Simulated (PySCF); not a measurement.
**NMR shielding calculation of C₅H₈OSi**

The run: NMR shielding calculation of C₅H₈OSi, SMILES [SiH3]Cc1ccco1. Method and program: GIAO PBE0/6-311G** NMR shielding, non-relativistic, gas phase (PySCF 2.14.0).

The geometry comes from this level: GFN2-xTB. Figures and captions count atoms from 1; the log counts them from 0 in places.

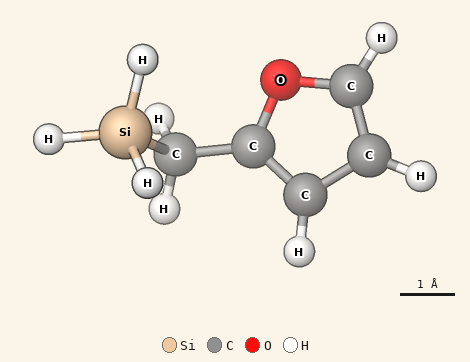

Figure 1. The input geometry (ball-and-stick view, seen at a tilt).

The input
```
{"job": {"kind": "nmr", "xc": "PBE0", "basis": "6-311G**", "pop": true}, "charge": 0, "multiplicity": 1}
Si    -2.308812     0.167146     0.522965
C     -1.057695    -0.826481    -0.531363
C      0.306346    -0.283751    -0.342727
C      1.343001    -0.683411     0.448709
C      2.379531     0.265026     0.258294
C      1.895877     1.172302    -0.627837
O      0.638976     0.851417    -0.995273
H     -1.944819     0.018190     1.932624
H     -2.251628     1.574397     0.132498
H     -3.645642    -0.378250     0.279746
H     -1.065960    -1.877985    -0.249207
H     -1.330526    -0.759598    -1.584984
H      1.369033    -1.548297     1.079543
H      3.345593     0.264592     0.720083
H      2.322311     2.052692    -1.064983
```

The first line tells a small driver script what to run in PySCF; the rest is the geometry in Å.

Run as:
```bash
OMP_NUM_THREADS=1 python <driver script> task.json out
```

Log
```
coarse grid: 13104 points
cycle   1  E = -559.6127591780  dE =  1.115e+00  |g| = 4.958e-01  |ddm| = 3.234e+00
cycle   2  E = -559.5977634581  dE =  1.500e-02  |g| = 5.822e-01  |ddm| = 7.270e-01
cycle   3  E = -559.6651059364  dE = -6.734e-02  |g| = 7.644e-02  |ddm| = 3.871e-01
cycle   4  E = -559.6659156439  dE = -8.097e-04  |g| = 3.640e-02  |ddm| = 5.801e-02
cycle   5  E = -559.6661708879  dE = -2.552e-04  |g| = 9.834e-03  |ddm| = 2.905e-02
cycle   6  E = -559.6661875787  dE = -1.669e-05  |g| = 5.048e-03  |ddm| = 1.126e-02
cycle   7  E = -559.6661938738  dE = -6.295e-06  |g| = 4.680e-04  |ddm| = 4.170e-03
final grid: 122152 points
cycle   8  E = -559.6665942880  dE = -2.979e-05  |g| = 1.032e-02  |ddm| = 3.230e-02
cycle   9  E = -559.6665659972  dE =  2.829e-05  |g| = 1.607e-02  |ddm| = 1.507e-02
cycle  10  E = -559.6666132843  dE = -4.729e-05  |g| = 2.015e-03  |ddm| = 9.996e-03
cycle  11  E = -559.6666142049  dE = -9.206e-07  |g| = 3.421e-04  |ddm| = 1.769e-03
cycle  12  E = -559.6666142245  dE = -1.957e-08  |g| = 1.864e-04  |ddm| = 3.478e-04
cycle  13  E = -559.6666142332  dE = -8.668e-09  |g| = 2.281e-05  |ddm| = 1.486e-04
cycle  14  E = -559.6666142332  dE = -7.844e-11  |g| = 1.424e-05  |ddm| = 2.755e-05
```

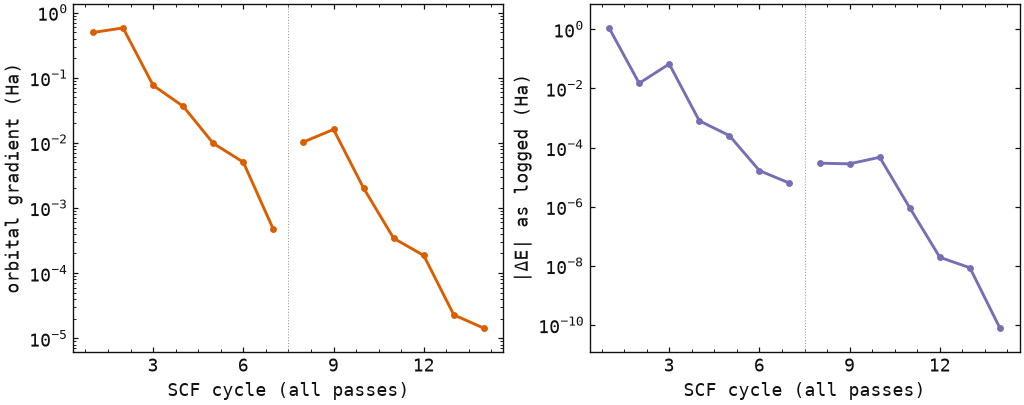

Figure 2. Convergence of the self-consistent field: orbital gradient and size of the energy change against the SCF cycle. The dotted line marks the change from a coarse to the final integration grid. The first 7 cycles use a coarse grid, the final grid takes over at cycle 8, and the field converges after 14 cycles in all.

```
converged SCF energy = -559.6666142332

GIAO shielding tensors (ppm)
atom      isotropic    diamagn.    paramagn.     s11        s22        s33       span
  0 Si     419.757     879.295    -459.539    382.535    412.154    464.581     82.047
  1 C      176.254     246.369     -70.115    163.146    167.295    198.322     35.176
  2 C       32.970     258.404    -225.434    -42.628     39.558    101.980    144.609
  3 C       80.500     255.519    -175.019     -0.143     82.595    159.050    159.193
  4 C       73.880     257.146    -183.266    -13.849     71.957    163.532    177.381
  5 C       46.834     253.398    -206.564    -28.233     58.254    110.480    138.712
  6 O       35.554     393.025    -357.471    -97.801    -36.738    241.201    339.002
  7 H       28.136      29.584      -1.448     24.673     27.008     32.727      8.054
  8 H       27.880      29.448      -1.568     24.012     27.281     32.348      8.336
  9 H       27.781      28.791      -1.010     24.737     25.079     33.526      8.788
 10 H       29.671      30.676      -1.006     24.919     29.051     35.042     10.123
 11 H       29.621      30.110      -0.489     25.418     28.152     35.295      9.877
 12 H       25.893      33.396      -7.503     23.527     25.462     28.690      5.163
 13 H       25.582      31.147      -5.566     23.920     26.335     26.490      2.569
 14 H       24.672      30.515      -5.842     21.928     25.707     26.381      4.453
```

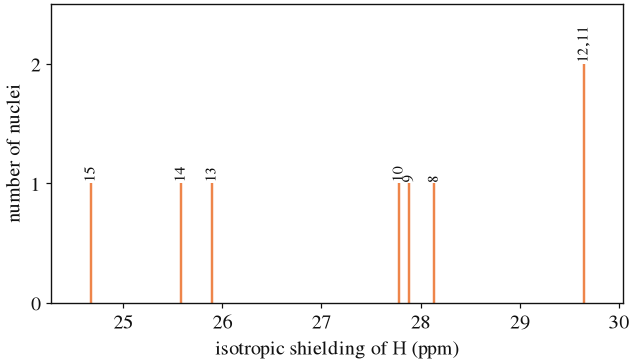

Figure 3. Isotropic shieldings of the hydrogen nuclei in this fixed geometry, labelled by atom number; shielding grows to the right, so chemical shift grows to the left. The least shielded is H15 (24.7 ppm), the most shielded H11 (29.7 ppm).

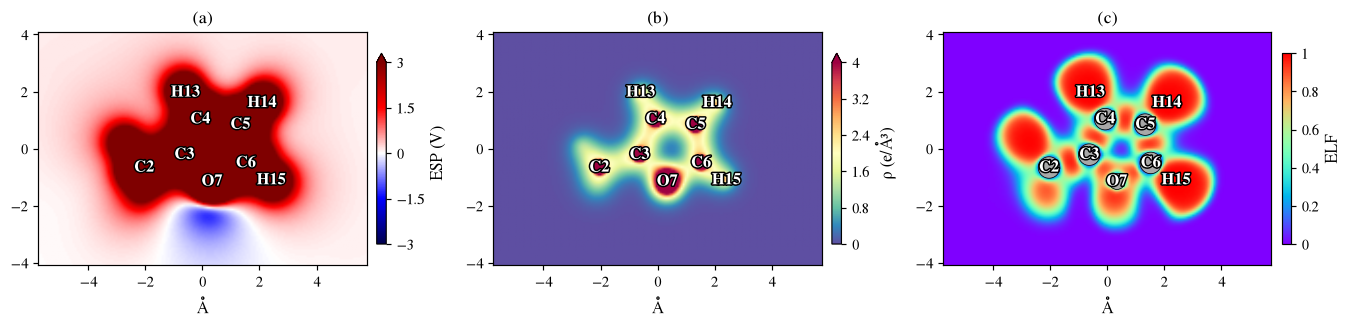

Figure 4. (a) molecular electrostatic potential; (b) total electron density; (c) ELF on the plane of atoms C6, C5 and H14. Grey discs, where drawn, cover atomic cores. Atoms in the plane: C, O and H. C–C (1.36 Å): ρ is about 2.2 e/Å³ halfway; the ELF peaks at about 0.95 between the atoms; a multiple bond by its length, whose ELF region spreads away from the axis. C–C (1.42 Å): ρ at the midpoint is about 2 e/Å³; the ELF peaks at about 0.95 between the atoms (localised, shared-pair bonding).

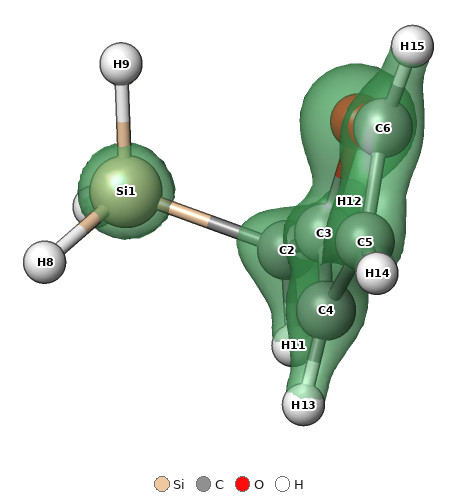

Figure 5. Isosurface of the electron density at 1.5 e/Å³ (green), seen at an oblique angle. At this value the surface falls into five separate pieces. It is pinched off along the C–Si (1.91 Å) contacts. On the grid the lowest density along these lines, outside the cores, is 1.9 e/Å³ (C–O, 1.35 Å), 2.2 e/Å³ (C–C, 1.36 Å), 0.76 e/Å³ (C–Si, 1.91 Å) and 1.9 e/Å³ (C–H, 1.07 Å).

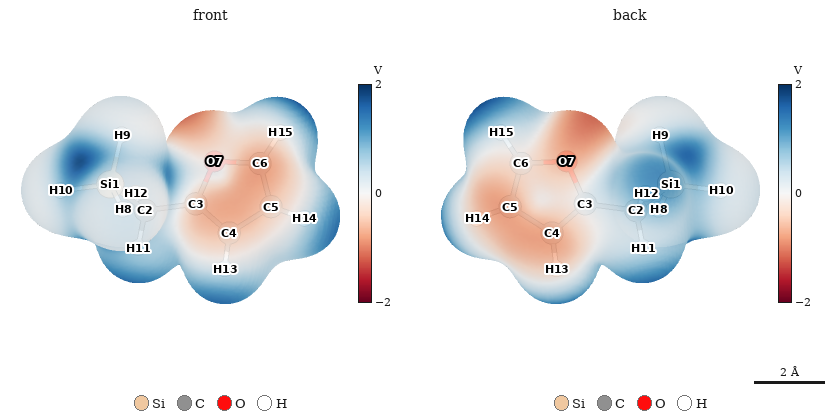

Figure 6. The molecular electrostatic potential painted on the density surface at 0.004 e/bohr³, seen face on and from behind; the colour scale runs from red (negative) to blue (positive).

Key numbers

- outcome: converged
- total energy: −559.666614 hartree
- HOMO: −6.08 eV
- LUMO: 0.41 eV
- dipole moment: 0.59 D
- isotropic shielding, Si: 419.8 ppm
- isotropic shielding, C: 33.0 to 176.3 ppm
- isotropic shielding, O: 35.6 ppm
- isotropic shielding, H: 24.7 to 29.7 ppm
- hardware: 1 CPU thread, shared host
- wall time: 46 s
- peak memory: 0.75 GiB

Notes

Settings chosen away from the usual ones: PBE0/6-311G**.

Hardware: one thread of Arm Neoverse N1. The machine was shared with other jobs.
